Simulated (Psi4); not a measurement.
Single-point calculation of CHCuO

- system: CHCuO (Cu(CO)H), SMILES [H][Cu]<-[C-]#[O+]
- method: MP2/aug-cc-pVDZ, UHF (Psi4 1.11)

The geometry comes from this level: GFN2-xTB.

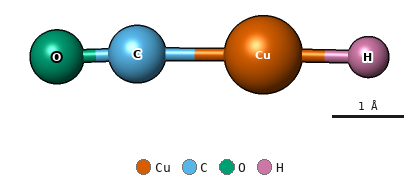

**Figure 1.** The input geometry (ball-and-stick view, seen on its broad side). Sticks mark near contacts. Bond lengths as drawn: Cu–H 1.49 Å, C–Cu 1.79 Å and C–O 1.14 Å.

**The input (job.inp)**
```
memory 1.6 GB

molecule {
  0 1
  Cu    -0.014370     0.018700    -0.804770
  C     -0.004560     0.008270     0.981090
  O      0.032210    -0.031180     2.117060
  H     -0.013280     0.004200    -2.293380
  symmetry c1
}

set globals {
  reference uhf
  freeze_core true
  mp2_type df
}

e_tot, wfn = energy("mp2/aug-cc-pVDZ", return_wfn=True)
```

Command:
```bash
psi4 -i job.inp -o job.out -n 1
```

**Output**
```
Psi4 1.11 release

    SCF Algorithm Type (re)set to DF.

   => Loading Basis Set <=

    Name: AUG-CC-PVDZ
    Role: ORBITAL
    Keyword: BASIS

         ---------------------------------------------------------
                                   SCF
                              UHF Reference
                        1 Threads,   1525 MiB Core
         ---------------------------------------------------------

  ==> Geometry <==

    Molecular point group: c1
    Full point group: C1

    Geometry (in Angstrom), charge = 0, multiplicity = 1:

       Center              X                  Y                   Z               Mass
    ------------   -----------------  -----------------  -----------------  -----------------
         CU          -0.009396711505     0.010198803065    -0.725147264472    62.929597720000
         C            0.000413288495    -0.000231196935     1.060712735528    12.000000000000
         O            0.037183288495    -0.039681196935     2.196682735528    15.994914619570
         H           -0.008306711505    -0.004301196935    -2.213757264472     1.007825032230

  Running in c1 symmetry.

  Rotational constants: A =   1921.36266  B =      0.13092  C =      0.13091 [cm^-1]
  Rotational constants: A = 57601003.35221  B =   3924.84407  C =   3924.58040 [MHz]
  Nuclear repulsion =  128.136591491432398

  Charge       = 0
  Multiplicity = 1
  Electrons    = 44
  Nalpha       = 22
  Nbeta        = 22

  ==> Algorithm <==

  SCF Algorithm Type is DF.
  DIIS enabled.
  MOM disabled.
  Fractional occupation disabled.
  Guess Type is SAD.
  Energy threshold   = 1.00e-08
  Density threshold  = 1.00e-08
  Integral threshold = 1.00e-12

  ==> Primary Basis <==

  Basis Set: AUG-CC-PVDZ
    Blend: AUG-CC-PVDZ
    Number of shells: 42
    Number of basis functions: 114
    Number of Cartesian functions: 128
    Spherical Harmonics?: true
    Max angular momentum: 3

   => Loading Basis Set <=

    Name: (AUG-CC-PVDZ AUX)
    Role: JKFIT
    Keyword: DF_BASIS_SCF

  ==> Integral Setup <==

  DFHelper Memory: AOs need 0.051 GiB; user supplied 1.118 GiB.
  SCF_SUBTYPE=INCORE selected. In-core MEM_DF algorithm will be used.
  Using in-core AOs.

  ==> MemDFJK: Density-Fitted J/K Matrices <==

    J tasked:                   Yes
    K tasked:                   Yes
    wK tasked:                   No
    Memory [MiB]:              1144
    Algorithm:                 Core
    Schwarz Cutoff:           1E-12
    Mask sparsity (%):       0.3540
    Fitting Condition:        1E-10

   => Auxiliary Basis Set <=

  Basis Set: (AUG-CC-PVDZ AUX)
    Blend: AUG-CC-PVDZ-JKFIT + DEF2-UNIVERSAL-JKFIT
    Number of shells: 126
    Number of basis functions: 468
    Number of Cartesian functions: 614
    Spherical Harmonics?: true
    Max angular momentum: 6

  Minimum eigenvalue in the overlap matrix is 1.1107792669E-04.
  Reciprocal condition number of the overlap matrix is 1.7028503914E-05.
    Using symmetric orthogonalization.

  ==> Pre-Iterations <==

  SCF Guess: Superposition of Atomic Densities via on-the-fly atomic UHF (no occupation information).

   -------------------------
    Irrep   Nso     Nmo
   -------------------------
     A        114     114
   -------------------------
    Total     114     114
   -------------------------

  ==> Iterations <==

                           Total Energy        Delta E     RMS |[F,P]|

   @DF-UHF iter SAD: -1748.59866966740788   -1.74860e+03   0.00000e+00
   @DF-UHF iter   1: -1749.57650246676849   -9.77833e-01   3.33128e-02 DIIS/ADIIS
   @DF-UHF iter   2: -1712.83084325292066    3.67457e+01   6.61233e-02 DIIS/ADIIS
   @DF-UHF iter   3: -1752.06915580573036   -3.92383e+01   5.38588e-03 DIIS/ADIIS
   @DF-UHF iter   4: -1752.22959561358812   -1.60440e-01   2.89322e-03 DIIS/ADIIS
   @DF-UHF iter   5: -1752.26265100752653   -3.30554e-02   9.84616e-04 DIIS/ADIIS
   @DF-UHF iter   6: -1752.26662899128360   -3.97798e-03   2.32994e-04 DIIS/ADIIS
   @DF-UHF iter   7: -1752.26683875400340   -2.09763e-04   1.64652e-04 DIIS/ADIIS
   @DF-UHF iter   8: -1752.26690121645584   -6.24625e-05   5.70192e-05 DIIS
   @DF-UHF iter   9: -1752.26691144792380   -1.02315e-05   1.67830e-05 DIIS
   @DF-UHF iter  10: -1752.26691215054120   -7.02617e-07   4.81560e-06 DIIS
   @DF-UHF iter  11: -1752.26691227030187   -1.19761e-07   9.47899e-07 DIIS
   @DF-UHF iter  12: -1752.26691227710080   -6.79893e-09   2.46001e-07 DIIS
   @DF-UHF iter  13: -1752.26691227800211   -9.01309e-10   4.14921e-08 DIIS
   @DF-UHF iter  14: -1752.26691227804440   -4.22915e-11   8.45360e-09 DIIS
  Energy and wave function converged.

  ==> Post-Iterations <==

   @Spin Contamination Metric:   2.842170943E-14
   @S^2 Expected:                0.000000000E+00
   @S^2 Observed:                2.842170943E-14
   @S   Expected:                0.000000000E+00
   @S   Observed:                0.000000000E+00

    Orbital Energies [Eh]
    ---------------------

    Alpha Occupied:

       1A   -328.851466     2A    -40.890343     3A    -35.687988
       4A    -35.687290     5A    -35.687282     6A    -20.735001
       7A    -11.442580     8A     -5.070799     9A     -3.385804
      10A     -3.375327    11A     -3.375326    12A     -1.575505
      13A     -0.866093    14A     -0.718853    15A     -0.693150
      16A     -0.693122    17A     -0.541754    18A     -0.541754
      19A     -0.529459    20A     -0.529453    21A     -0.493707
      22A     -0.343202

    Alpha Virtual:

      23A      0.019607    24A      0.022425    25A      0.022497
      26A      0.038549    27A      0.056158    28A      0.056167
      29A      0.093930    30A      0.105243    31A      0.105261
      32A      0.107500    33A      0.136060    34A      0.157899
      35A      0.158126    36A      0.187555    37A      0.199733
      38A      0.199733    39A      0.249559    40A      0.253509
      41A      0.253877    42A      0.286590    43A      0.307035
      44A      0.307694    45A      0.307839    46A      0.385198
      47A      0.390214    48A      0.390561    49A      0.437034
      50A      0.437034    51A      0.505068    52A      0.553537
      53A      0.554367    54A      0.569794    55A      0.598829
      56A      0.732606    57A      0.733047    58A      0.753795
      59A      0.753826    60A      0.797203    61A      0.834150
      62A      0.835831    63A      0.869050    64A      1.017954
      65A      1.047155    66A      1.047182    67A      1.077152
      68A      1.077836    69A      1.128906    70A      1.192376
      71A      1.192943    72A      1.367033    73A      1.516699
      74A      1.567542    75A      1.567544    76A      1.595473
      77A      1.595589    78A      1.601893    79A      1.703334
      80A      1.703334    81A      1.792048    82A      1.792568
      83A      1.815411    84A      1.815526    85A      1.887743
      86A      1.887833    87A      2.075410    88A      2.152385
      89A      2.154876    90A      2.256205    91A      2.375679
      92A      2.564603    93A      2.564836    94A      2.888210
      95A      3.100214    96A      3.352922    97A      3.424876
      98A      3.424877    99A      3.528978   100A      3.528980
     101A      3.629119   102A      3.629706   103A      3.722321
     104A      3.724557   105A      3.831029   106A      4.071256
     107A      4.395188   108A      6.289695   109A      6.289695
     110A      6.336447   111A      6.336447   112A      6.661408
     113A      6.661778   114A      6.958787

    Beta Occupied:

       1A   -328.851466     2A    -40.890343     3A    -35.687988
       4A    -35.687290     5A    -35.687282     6A    -20.735001
       7A    -11.442580     8A     -5.070799     9A     -3.385804
      10A     -3.375327    11A     -3.375326    12A     -1.575505
      13A     -0.866093    14A     -0.718853    15A     -0.693150
      16A     -0.693122    17A     -0.541754    18A     -0.541754
      19A     -0.529459    20A     -0.529453    21A     -0.493707
      22A     -0.343202

    Beta Virtual:

      23A      0.019607    24A      0.022425    25A      0.022497
      26A      0.038549    27A      0.056158    28A      0.056167
      29A      0.093930    30A      0.105243    31A      0.105261
      32A      0.107500    33A      0.136060    34A      0.157899
      35A      0.158126    36A      0.187555    37A      0.199733
      38A      0.199733    39A      0.249559    40A      0.253509
      41A      0.253877    42A      0.286590    43A      0.307035
      44A      0.307694    45A      0.307839    46A      0.385198
      47A      0.390214    48A      0.390561    49A      0.437034
      50A      0.437034    51A      0.505068    52A      0.553537
      53A      0.554367    54A      0.569794    55A      0.598829
      56A      0.732606    57A      0.733047    58A      0.753795
      59A      0.753826    60A      0.797203    61A      0.834150
      62A      0.835831    63A      0.869050    64A      1.017954
      65A      1.047155    66A      1.047182    67A      1.077152
      68A      1.077836    69A      1.128906    70A      1.192376
      71A      1.192943    72A      1.367033    73A      1.516699
      74A      1.567542    75A      1.567544    76A      1.595473
      77A      1.595589    78A      1.601893    79A      1.703334
      80A      1.703334    81A      1.792048    82A      1.792568
      83A      1.815411    84A      1.815526    85A      1.887743
      86A      1.887833    87A      2.075410    88A      2.152385
      89A      2.154876    90A      2.256205    91A      2.375679
      92A      2.564603    93A      2.564836    94A      2.888210
      95A      3.100214    96A      3.352922    97A      3.424876
      98A      3.424877    99A      3.528978   100A      3.528980
     101A      3.629119   102A      3.629706   103A      3.722321
     104A      3.724557   105A      3.831029   106A      4.071256
     107A      4.395188   108A      6.289695   109A      6.289695
     110A      6.336447   111A      6.336447   112A      6.661408
     113A      6.661778   114A      6.958787

    Final Occupation by Irrep:
              A
    DOCC [    22 ]
    SOCC [     0 ]
    NA   [    22 ]
    NB   [    22 ]

  @DF-UHF Final Energy: -1752.26691227804440

   => Energetics <=

    Nuclear Repulsion Energy =            128.1365914914323980
    One-Electron Energy =               -2697.3764961034939915
    Two-Electron Energy =                 816.9729923340174764
    Total Energy =                      -1752.2669122780444013

  UHF NO Occupations:
  HONO-2 :   20  A 2.0000000
  HONO-1 :   21  A 2.0000000
  HONO-0 :   22  A 2.0000000
  LUNO+0 :   23  A 0.0000000
  LUNO+1 :   24  A 0.0000000
  LUNO+2 :   25  A 0.0000000
  LUNO+3 :   26  A 0.0000000

Computation Completed

Properties will be evaluated at   0.000000,   0.000000,   0.000000 [a0]

Properties computed using the SCF density matrix

 Multipole Moments:

 ------------------------------------------------------------------------------------
     Multipole            Electronic (a.u.)      Nuclear  (a.u.)        Total (a.u.)
 ------------------------------------------------------------------------------------

 L = 1.  Multiply by 2.5417464519 to convert [e a0] to [Debye]
 Dipole X            :         -0.0432183            0.0361593           -0.0070590
 Dipole Y            :          0.0733787           -0.0517268            0.0216518
 Dipole Z            :          0.3475197            1.3128123            1.6603320
 Magnitude           :                                                    1.6604882

 ------------------------------------------------------------------------------------

	total time  =         14 seconds =       0.23 minutes

  //>>>>>>>>>>>>>>>>>>>>>>>>>>>>>>>>>>>//
  //               DFMP2               //
  //<<<<<<<<<<<<<<<<<<<<<<<<<<<<<<<<<<<//

   => Loading Basis Set <=

    Name: (AUG-CC-PVDZ AUX)
    Role: RIFIT
    Keyword: DF_BASIS_MP2

	 --------------------------------------------------------
	                          DF-MP2
	      2nd-Order Density-Fitted Moller-Plesset Theory
	              UMP2 Wavefunction,   1 Threads

	 --------------------------------------------------------

	 --------------------------------------------------------
	                 NBF =   114, NAUX =   483
	 --------------------------------------------------------
	   CLASS    FOCC     OCC    AOCC    AVIR     VIR    FVIR
	   ALPHA      11      22      11      92      92       0
	    BETA      11      22      11      92      92       0
	 --------------------------------------------------------

	-----------------------------------------------------------
	 ==================> DF-MP2 Energies <====================
	-----------------------------------------------------------
	 Reference Energy          =   -1752.2669122780444013 [Eh]
	 Singles Energy            =      -0.0000000000000000 [Eh]
	 Same-Spin Energy          =      -0.2844734190603600 [Eh]
	 Opposite-Spin Energy      =      -0.5712688842970975 [Eh]
	 Correlation Energy        =      -0.8557423033574576 [Eh]
	 Total Energy              =   -1753.1226545814017754 [Eh]
	-----------------------------------------------------------
	 ================> DF-SCS-MP2 Energies <==================
	-----------------------------------------------------------
	 SCS Same-Spin Scale       =       0.3333333333333333 [-]
	 SCS Opposite-Spin Scale   =       1.2000000000000000 [-]
	 SCS Same-Spin Energy      =      -0.0948244730201200 [Eh]
	 SCS Opposite-Spin Energy  =      -0.6855226611565171 [Eh]
	 SCS Correlation Energy    =      -0.7803471341766370 [Eh]
	 SCS Total Energy          =   -1753.0472594122211376 [Eh]
	-----------------------------------------------------------

	total time  =          3 seconds =       0.05 minutes

    Psi4 run time: 0:00:16.39
```

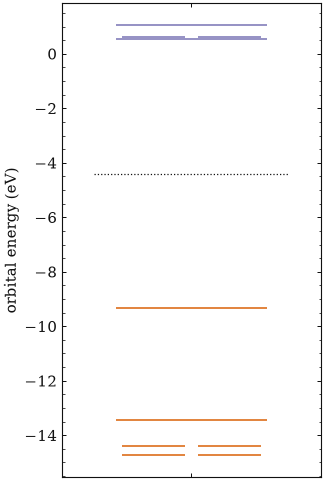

**Figure 2.** Orbital energies near the frontier (SCF reference); the dotted line parts filled from empty levels, and levels within 0.02 eV of each other stand side by side. Highest filled −9.34 eV, lowest empty 0.53 eV, 9.87 eV apart.

**Results in brief**

```tsv
quantity	value
outcome	converged
total energy	−1753.122655 hartree
SCF energy	−1752.266912 hartree
MP2 energy	−1753.122655 hartree
correlation energy	−0.855742 hartree
basis functions	114
HOMO of the SCF reference	−9.34 eV
LUMO of the SCF reference	0.53 eV
hardware	1 thread of Intel Xeon @ 2.50GHz (Skylake/Cascade Lake), 64 GiB of memory available, shared host
wall time	18 s
peak memory	0.73 GiB
```
